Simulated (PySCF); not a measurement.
# CH6Sn (SMILES [CH3][SnH3]) at 3 levels

Aim: a comparison of 3 runs (SVWN5/ccECP-cc-pVDZ, SVWN5/ccECP-aug-cc-pVDZ, SVWN5/ccECP-cc-pVTZ) of CH6Sn. 

The calculation is run with PySCF 2.14.0.

**1. The molecule**

The species is CH6Sn (8 atoms), meant as a singlet with charge 0. SMILES: `[CH3][SnH3]`. Geometry: relaxed at PBE0-D4/def2-TZVP.

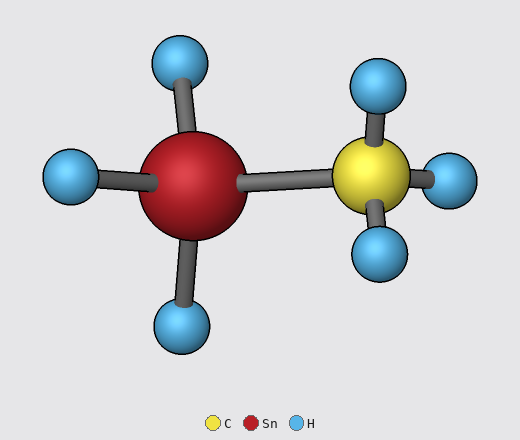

Viewed from a chosen angle; carbon yellow, tin red, hydrogen blue.

**2. The polarisability at SVWN5/ccECP-cc-pVDZ (core potential) (run 1)**

Input file input.py:

```python
import numpy
from pyscf import gto, dft
from pyscf.prop.polarizability import rks

mol = gto.M(
    atom='''
C    1.094500   0.367400  -0.110600
Sn  -0.919400  -0.329100   0.082100
H    1.300500   0.627700  -1.148800
H    1.789300  -0.411200   0.204000
H    1.244600   1.249200   0.512300
H   -2.012000   0.886800  -0.417500
H   -1.156700  -1.716400  -0.887800
H   -1.248700  -0.731500   1.710400
''',
    max_memory=1860,
    charge=0,
    ecp={'C': 'ccecp', 'Sn': 'ccecp', 'H': 'ccecp'},
    basis='ccecp-cc-pvdz',
    spin=0,
    verbose=3,
)

calc0 = dft.RKS(mol, xc='svwn')
calc0.conv_tol = 1e-10
calc0.grids.level = 4
calc0.kernel()
if not calc0.converged:
    calc0 = calc0.newton().run(calc0.mo_coeff, calc0.mo_occ)

e_tot = calc0.e_tot
print('E(%s) = %.9f' % ('SVWN5', e_tot))
pol = rks.Polarizability(calc0)
alpha = pol.polarizability()
print('isotropic polarizability %.4f bohr^3' % (numpy.trace(alpha) / 3))
alpha_w = pol.polarizability_with_freq(freq=0.0774)
```

The run is started by

```bash
$ OMP_NUM_THREADS=1 python input.py
```

What it wrote:

```text
converged SCF energy = -12.5401630667774
E(SVWN5) = -12.540163067
isotropic polarizability 45.0474 bohr^3
```

Run time: 84 s. Hardware: 1 thread of Arm Neoverse V1, shared host; peak memory 0.19 GiB.

**3. The polarisability at SVWN5/ccECP-aug-cc-pVDZ (core potential) (run 2)**

Input file calc.py:

```python
# [CH3][SnH3]
import numpy
from pyscf import gto, dft
from pyscf.prop.polarizability import rks

mol = gto.Mole()
mol.atom = '''
C        1.094500       0.367400      -0.110600
Sn      -0.919400      -0.329100       0.082100
H        1.300500       0.627700      -1.148800
H        1.789300      -0.411200       0.204000
H        1.244600       1.249200       0.512300
H       -2.012000       0.886800      -0.417500
H       -1.156700      -1.716400      -0.887800
H       -1.248700      -0.731500       1.710400
'''
mol.max_memory = 1860
mol.ecp = 'ccecp'
mol.spin = 0
mol.basis = 'ccecp-aug-cc-pvdz'
mol.charge = 0
mol.verbose = 3
mol.build()

myscf = dft.RKS(mol, xc='svwn')
myscf.conv_tol = 1e-10
myscf.grids.level = 4
myscf.kernel()
if not myscf.converged:
    myscf = myscf.newton().run(myscf.mo_coeff, myscf.mo_occ)

energy = myscf.e_tot
print('E = %.10f Eh' % energy)
pol = rks.Polarizability(myscf)
alpha = pol.polarizability()
print('isotropic polarizability %.4f bohr^3' % (numpy.trace(alpha) / 3))
alpha_w = pol.polarizability_with_freq(freq=0.0774)
```

The run is started by

```bash
$ OMP_NUM_THREADS=1 python calc.py
```

What it wrote:

```text
converged SCF energy = -12.549526524827
E = -12.5495265248 Eh
isotropic polarizability 59.2971 bohr^3
```

Wall time 3.9 min (1 thread of Arm Neoverse V1, shared host); peak memory 0.33 GiB.

**4. The polarisability at SVWN5/ccECP-cc-pVTZ (core potential) (run 3)**

Input file input.xyz:

```xyz
8

C      1.094500     0.367400    -0.110600
Sn    -0.919400    -0.329100     0.082100
H      1.300500     0.627700    -1.148800
H      1.789300    -0.411200     0.204000
H      1.244600     1.249200     0.512300
H     -2.012000     0.886800    -0.417500
H     -1.156700    -1.716400    -0.887800
H     -1.248700    -0.731500     1.710400
```

Input file job.py:

```python
import numpy
from pyscf import gto, dft
from pyscf.prop.polarizability import rks

mol = gto.M(
    atom='input.xyz',
    verbose=4,
    basis='ccecp-cc-pvtz',
    max_memory=1860,
    spin=0,
    ecp={'C': 'ccecp', 'Sn': 'ccecp', 'H': 'ccecp'},
)

calc0 = dft.RKS(mol, xc='svwn')
calc0.grids.level = 4
calc0.conv_tol = 1e-10
calc0.kernel()
if not calc0.converged:
    calc0 = calc0.newton().run(calc0.mo_coeff, calc0.mo_occ)

etot = calc0.e_tot
print(f'total energy: {etot:.8f} hartree')
pol = rks.Polarizability(calc0)
alpha = pol.polarizability()
print('isotropic polarizability %.4f bohr^3' % (numpy.trace(alpha) / 3))
alpha_w = pol.polarizability_with_freq(freq=0.0774)
```

The run is started by

```bash
$ OMP_NUM_THREADS=1 python job.py
```

What it wrote:

```text
PySCF version 2.14.0

[... 76 lines left out ...]
converged SCF energy = -12.5567172024572
total energy: -12.55671720 hartree
[... 2 lines left out ...]
isotropic polarizability 56.1101 bohr^3
```

It took 11 min on 1 thread of Arm Neoverse V1, shared host; peak memory 0.68 GiB.

**5. All runs side by side**

```
run                                     level  energy (Eh)  dipole moment (D)  HOMO energy (eV)  LUMO energy (eV)  wall time
  1      SVWN5/ccECP-cc-pVDZ (core potential)   -12.540163               0.71             -7.19             -0.29       84 s
  2  SVWN5/ccECP-aug-cc-pVDZ (core potential)   -12.549527               0.75             -7.36             -0.82    3.9 min
  3      SVWN5/ccECP-cc-pVTZ (core potential)   -12.556717               0.79             -7.37             -0.43     11 min
```

**6. What came out**

| quantity | value |
| --- | --- |
| run 3: total energy | -12.55672 Eh |
| run 3: dipole moment | 0.79 D |
| run 3: HOMO energy | -7.37 eV |
| run 3: LUMO energy | -0.43 eV |
| run 3: HOMO–LUMO gap | 6.94 eV |
| run 3: mean static polarisability | 56.1 bohr³ |
| run 3: mean polarisability at ω = 0.0774 Eh | 58.3 bohr³ |

What this shows: The dipole moment (its size) runs from 0.71 D (SVWN5/ccECP-cc-pVDZ) to 0.79 D (SVWN5/ccECP-cc-pVTZ). The HOMO–LUMO gap runs from 6.54 eV (SVWN5/ccECP-aug-cc-pVDZ) to 6.94 eV (SVWN5/ccECP-cc-pVTZ). All runs together took 16 min, the longest 11 min.
